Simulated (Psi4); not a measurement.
# Run report: GeH3F, polarizability calculation

System: GeH3F, SMILES [F][GeH3].
Method: PBE/def2-TZVP, RKS (Psi4 1.11).

The geometry comes from this level: PBE0-D4/def2-TZVP.

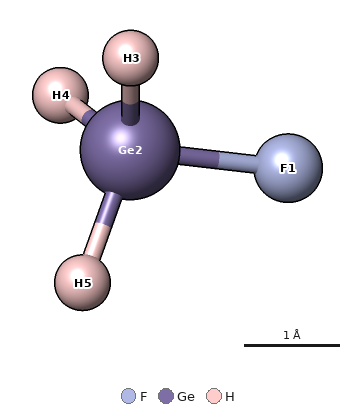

Fig. 1: The structure as given in the input (ball-and-stick view, seen at a tilt; atoms are numbered from 1 in the order of the input). Sticks mark near contacts. Bond lengths as drawn: F–Ge 1.74 Å and Ge–H 1.53 Å.

Input file (job.dat)
```
memory 1600 mb

molecule {
  F     -1.046500     0.474300     1.162200
  Ge     0.068200    -0.041600    -0.072800
  H      1.331000    -0.512000     0.658600
  H     -0.627800    -1.178000    -0.831200
  H      0.325100     1.183600    -0.958100
  symmetry c1
}

set globals {
  basis                def2-TZVP
  reference            rks
  puream               true
  scf_type             pk
  dft_radial_points    75
  dft_spherical_points 302
}

result, w = properties('pbe', properties=['dipole_polarizabilities'], return_wfn=True)
print_variables()
```

Run on 1 thread of Intel Xeon (Sapphire Rapids), 16 GiB of memory available, shared host.

Launch command:
```bash
psi4 -n 1 job.dat job.out
```

Log
```
Psi4 1.11 release

   => Loading Basis Set <=

    Name: DEF2-TZVP
    Role: ORBITAL
    Keyword: BASIS

         ---------------------------------------------------------
                                   SCF
                              RKS Reference
                        1 Threads,   1525 MiB Core
         ---------------------------------------------------------

  ==> Geometry <==

    Molecular point group: c1
    Full point group: C1

    Geometry (in Angstrom), charge = 0, multiplicity = 1:

       Center              X                  Y                   Z               Mass
    ------------   -----------------  -----------------  -----------------  -----------------
         F           -0.902622384689     0.417751258966     1.000031571182    18.998403162730
         GE           0.212077615311    -0.098148741034    -0.234968428818    73.921177761000
         H            1.474877615311    -0.568548741034     0.496431571182     1.007825032230
         H           -0.483922384689    -1.234548741034    -0.993368428818     1.007825032230
         H            0.468977615311     1.127051258966    -1.120268428818     1.007825032230

  Running in c1 symmetry.

  Rotational constants: A =      2.57310  B =      0.33096  C =      0.33096 [cm^-1]
  Rotational constants: A =  77139.63251  B =   9921.99569  C =   9921.84618 [MHz]
  Nuclear repulsion =  126.699029936138061

  Charge       = 0
  Multiplicity = 1
  Electrons    = 44
  Nalpha       = 22
  Nbeta        = 22

  ==> Algorithm <==

  SCF Algorithm Type is PK.
  DIIS enabled.
  MOM disabled.
  Fractional occupation disabled.
  Guess Type is SAD.
  Energy threshold   = 1.00e-06
  Density threshold  = 1.00e-06
  Integral threshold = 1.00e-12

  ==> Primary Basis <==

  Basis Set: DEF2-TZVP
    Blend: DEF2-TZVP
    Number of shells: 39
    Number of basis functions: 97
    Number of Cartesian functions: 109
    Spherical Harmonics?: true
    Max angular momentum: 3

  ==> DFT Potential <==

   => LibXC <=

    Version 7.1.2

   => Composite Functional: PBE <=

    PBE GGA Exchange-Correlation Functional

    Deriv               =              1
    GGA                 =           TRUE
    Meta                =          FALSE

    Exchange Hybrid     =          FALSE
    MP2 Hybrid          =          FALSE

   => Exchange Functionals <=

    1.0000     XC_GGA_X_PBE

   => Correlation Functionals <=

    1.0000     XC_GGA_C_PBE

   => LibXC Density Thresholds  <==

    XC_GGA_C_PBE:  1.00E-12
    XC_GGA_X_PBE:  1.00E-15

   => Molecular Quadrature <=

    Radial Scheme          =       TREUTLER
    Pruning Scheme         =           NONE
    Nuclear Scheme         =       TREUTLER

    Blocking Scheme        =         OCTREE
    BS radius alpha        =              1
    Pruning alpha          =              1
    Radial Points          =             75
    Spherical Points       =            302
    Total Points           =         108947
    Total Blocks           =            860
    Max Points             =            256
    Max Functions          =             96
    Weights Tolerance      =       1.00E-15

  ==> Integral Setup <==

  Using in-core PK algorithm.
   Calculation information:
      Number of atoms:                   5
      Number of AO shells:              39
      Number of primitives:             76
      Number of atomic orbitals:       109
      Number of basis functions:        97

      Integral cutoff                 1.00e-12
      Number of threads:                 1

  Performing in-core PK
  Using 22595762 doubles for integral storage.
  We computed 290658 shell quartets total.
  Whereas there are 304590 unique shell quartets.

  ==> DiskJK: Disk-Based J/K Matrices <==

    J tasked:                  Yes
    K tasked:                   No
    wK tasked:                  No
    Memory [MiB]:              895
    Schwarz Cutoff:          1E-12

  Cached 100.0% of DFT collocation blocks in 0.243 [GiB].

  Minimum eigenvalue in the overlap matrix is 8.2653487008E-03.
  Reciprocal condition number of the overlap matrix is 1.7670299068E-03.
    Using symmetric orthogonalization.

  ==> Pre-Iterations <==

  SCF Guess: Superposition of Atomic Densities via on-the-fly atomic UHF (no occupation information).

   -------------------------
    Irrep   Nso     Nmo
   -------------------------
     A         97      97
   -------------------------
    Total      97      97
   -------------------------

  ==> Iterations <==

                        Total Energy        Delta E     RMS |[F,P]|

   @RKS iter SAD: -2175.20681239691430   -2.17521e+03   0.00000e+00
   @RKS iter   1: -2176.56671443589948   -1.35990e+00   3.31217e-02 ADIIS/DIIS
   @RKS iter   2: -2158.11585696409202    1.84509e+01   1.19790e-01 ADIIS
   @RKS iter   3: -2177.19418296704680   -1.90783e+01   2.96210e-02 ADIIS/DIIS
   @RKS iter   4: -2178.29112870511653   -1.09695e+00   1.05299e-03 ADIIS/DIIS
   @RKS iter   5: -2178.29008584963822    1.04286e-03   1.38779e-03 ADIIS/DIIS
   @RKS iter   6: -2178.29598604606781   -5.90020e-03   3.32837e-04 ADIIS/DIIS
   @RKS iter   7: -2178.29642329312492   -4.37247e-04   2.29655e-05 DIIS
   @RKS iter   8: -2178.29642509344285   -1.80032e-06   2.40743e-06 DIIS
   @RKS iter   9: -2178.29642511016618   -1.67233e-08   7.63509e-07 DIIS
  Energy and wave function converged.

  ==> Post-Iterations <==

   Electrons on quadrature grid:
      Ntotal   =   43.9999836989 ; deviation = -1.630e-05

    Orbital Energies [Eh]
    ---------------------

    Doubly Occupied:

       1A   -397.085023     2A    -49.191090     3A    -43.804865
       4A    -43.803814     5A    -43.803814     6A    -24.220807
       7A     -5.997637     8A     -4.215629     9A     -4.211473
      10A     -4.211472    11A     -1.136475    12A     -1.119496
      13A     -1.119495    14A     -1.116641    15A     -1.116640
      16A     -1.028047    17A     -0.522403    18A     -0.376433
      19A     -0.361622    20A     -0.361612    21A     -0.299352
      22A     -0.299332

    Virtual:

      23A     -0.037869    24A     -0.003549    25A      0.031383
      26A      0.031420    27A      0.157164    28A      0.157179
      29A      0.166876    30A      0.186185    31A      0.186199
      32A      0.257406    33A      0.340435    34A      0.340451
      35A      0.381059    36A      0.393305    37A      0.453002
      38A      0.453011    39A      0.563783    40A      0.639304
      41A      0.639316    42A      0.808321    43A      0.808329
      44A      0.825612    45A      0.901822    46A      0.901836
      47A      0.928169    48A      0.945760    49A      0.945765
      50A      0.946376    51A      1.098163    52A      1.128981
      53A      1.129013    54A      1.239999    55A      1.675451
      56A      1.675555    57A      1.774385    58A      1.775671
      59A      1.775728    60A      1.946810    61A      1.996561
      62A      1.996619    63A      2.152038    64A      2.152069
      65A      2.194786    66A      2.292200    67A      2.292206
      68A      2.347474    69A      2.423410    70A      2.522582
      71A      2.522597    72A      2.612433    73A      2.612488
      74A      2.720289    75A      2.798160    76A      2.798186
      77A      3.226686    78A      3.226690    79A      3.352952
      80A      3.871810    81A      4.181691    82A      4.181751
      83A      4.650515    84A      5.500882    85A      6.758558
      86A      6.759456    87A      6.759556    88A      6.760325
      89A      6.798485    90A      6.798486    91A      6.837713
      92A      8.152775    93A      8.153498    94A      8.391820
      95A      8.391825    96A      8.711730    97A     56.404487

    Final Occupation by Irrep:
              A
    DOCC [    22 ]
    NA   [    22 ]
    NB   [    22 ]

  @RKS Final Energy: -2178.29642511016618

   => Energetics <=

    Nuclear Repulsion Energy =            126.6990299361380607
    One-Electron Energy =               -3287.9809899939496063
    Two-Electron Energy =                1073.1766724575011267
    DFT Exchange-Correlation Energy =     -90.1911375098557073
    Empirical Dispersion Energy =           0.0000000000000000
    VV10 Nonlocal Energy =                  0.0000000000000000
    Total Energy =                      -2178.2964251101661830

Computation Completed

Properties will be evaluated at   0.000000,   0.000000,   0.000000 [a0]

Properties computed using the PBE density matrix

 Multipole Moments:

 ------------------------------------------------------------------------------------
     Multipole            Electronic (a.u.)      Nuclear  (a.u.)        Total (a.u.)
 ------------------------------------------------------------------------------------

 L = 1.  Multiply by 2.5417464519 to convert [e a0] to [Debye]
 Dipole X            :          0.2644229            0.2320869            0.4965098
 Dipole Y            :         -0.1218305           -0.1077987           -0.2296292
 Dipole Z            :         -0.2933754           -0.2568343           -0.5502097
 Magnitude           :                                                    0.7758752

 ------------------------------------------------------------------------------------

         ---------------------------------------------------------
                       CPSCF Linear Response Solver
         ---------------------------------------------------------

   ==> Requested Responses <==

    Dipole polarizabilities

   ==> Coupled-Perturbed RKS Solver <==

    Maxiter             =         100
    Convergence         =   1.000E-06
    Number of equations =           3
   -----------------------------------------------------
     Iter   Residual RMS      Max RMS  Remain  Time [s]
   -----------------------------------------------------
    Guess      2.839e+00    2.888e+00       3         0
        1      1.339e+00    1.567e+00       3         1
        2      4.078e-01    4.313e-01       3         2
        3      9.026e-02    1.023e-01       3         3
        4      3.080e-02    3.482e-02       3         4
        5      6.360e-03    7.201e-03       3         4
        6      9.652e-04    1.119e-03       3         5
        7      1.960e-04    2.150e-04       3         6
        8      2.260e-05    2.650e-05       3         7
        9      4.708e-06    5.388e-06       3         7
       10      3.335e-07    3.389e-07       0         8
   -----------------------------------------------------

    Solver has converged.

   ==> Response Properties <==

    => Dipole polarizabilities <=

              X          Y          Z
    ----- ---------- ---------- ----------
      X     30.87992    0.58729    1.40297
      Y      0.58729   31.87634   -0.65033
      Z      1.40297   -0.65033   30.59220

	total time  =         13 seconds =       0.22 minutes

  Variable Map:
  ----------------------------------------------------------------------------
  "CURRENT ENERGY"              =>   -2178.296425110166
  "CURRENT REFERENCE ENERGY"    =>   -2178.296425110166
  "DD SOLVATION ENERGY"         =>       0.000000000000
  "DFT FUNCTIONAL TOTAL ENERGY" =>   -2178.296425110166
  "DFT TOTAL ENERGY"            =>   -2178.296425110166
  "DFT VV10 ENERGY"             =>       0.000000000000
  "DFT XC ENERGY"               =>     -90.191137509856
  "DIPOLE POLARIZABILITY XX"    =>      30.879917210371
  "DIPOLE POLARIZABILITY XY"    =>       0.587294108879
  "DIPOLE POLARIZABILITY XZ"    =>       1.402965520877
  "DIPOLE POLARIZABILITY YX"    =>       0.587293613861
  "DIPOLE POLARIZABILITY YY"    =>      31.876343485870
  "DIPOLE POLARIZABILITY YZ"    =>      -0.650330773417
  "DIPOLE POLARIZABILITY ZX"    =>       1.402965611579
  "DIPOLE POLARIZABILITY ZY"    =>      -0.650331362824
  "DIPOLE POLARIZABILITY ZZ"    =>      30.592199685942
  "GRID ELECTRONS ALPHA"        =>      21.999991849448
  "GRID ELECTRONS BETA"         =>      21.999991849448
  "GRID ELECTRONS TOTAL"        =>      43.999983698897
  "NUCLEAR REPULSION ENERGY"    =>     126.699029936138
  "ONE-ELECTRON ENERGY"         =>   -3287.980989993950
  "PCM POLARIZATION ENERGY"     =>       0.000000000000
  "PE ENERGY"                   =>       0.000000000000
  "SCF ITERATION ENERGY"        =>   -2178.296425110166
  "SCF ITERATIONS"              =>       9.000000000000
  "SCF TOTAL ENERGY"            =>   -2178.296425110166
  "TWO-ELECTRON ENERGY"         =>    1073.176672457501
  "XC GRID RADIAL POINTS"       =>      75.000000000000
  "XC GRID SPHERICAL POINTS"    =>     302.000000000000
  "XC GRID TOTAL POINTS"        =>  108947.000000000000

  Array Variable Map:
  ----------------------------------------------------------------------------
  "PBE DIPOLE"                  =>       0.496509762644 ... -0.550209730482 1 by 3
  "SCF DIPOLE"                  =>       0.496509762644 ... -0.550209730482 1 by 3
  "SCF TOTAL ENERGIES"          =>   -2175.206812396914 ... -2178.296425110166 1 by 10

    Psi4 run time: 0:00:13.21
```

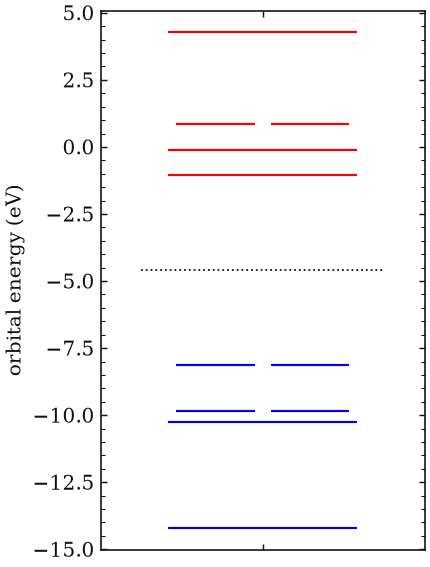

Fig. 2: Orbital energies near the frontier; the dotted line parts filled from empty levels, and levels within 0.02 eV of each other stand side by side. Highest filled −8.15 eV, lowest empty −1.03 eV, 7.12 eV apart.

Summary

| quantity | value |
| --- | --- |
| outcome | converged |
| total energy | −2178.296425 hartree |
| basis functions | 97 |
| HOMO | −8.15 eV |
| LUMO | −1.03 eV |
| dipole moment | 1.97 D |
| wall time | 14 s |
| peak memory | 0.66 GiB |
